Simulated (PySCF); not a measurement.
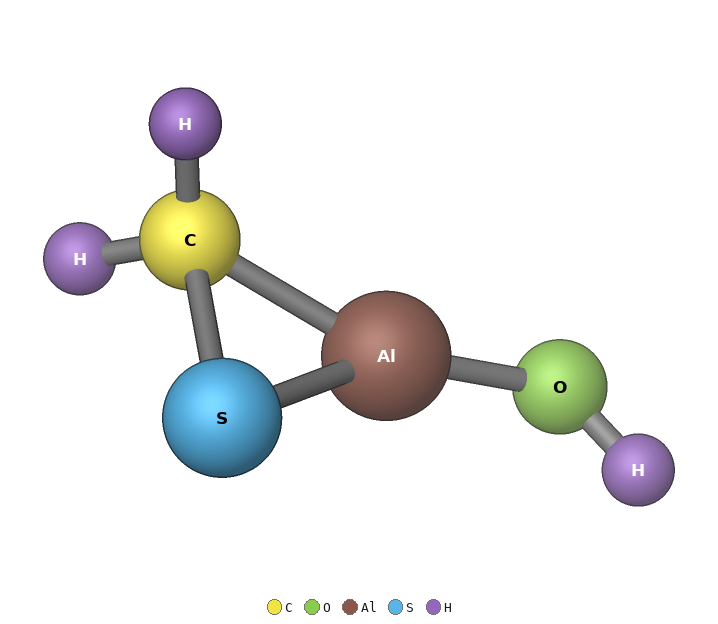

The geometry was computed by an optimisation with PBE0-D4/def2-TZVP. No frequency run is at hand to confirm it as a minimum. Properties computed with RKS B3LYP-D4/def2-TZVPP, density fitting (PySCF 2.14.0).

Computed properties:

The species is CH₃AlOS.
- dispersion correction: −22.1 kJ/mol

Timing: the B3LYP-D4/def2-TZVPP run behind this (7 atoms in its input) took 10 s (wall time) on 2 threads of AMD EPYC 7B13. The host was shared with other jobs.
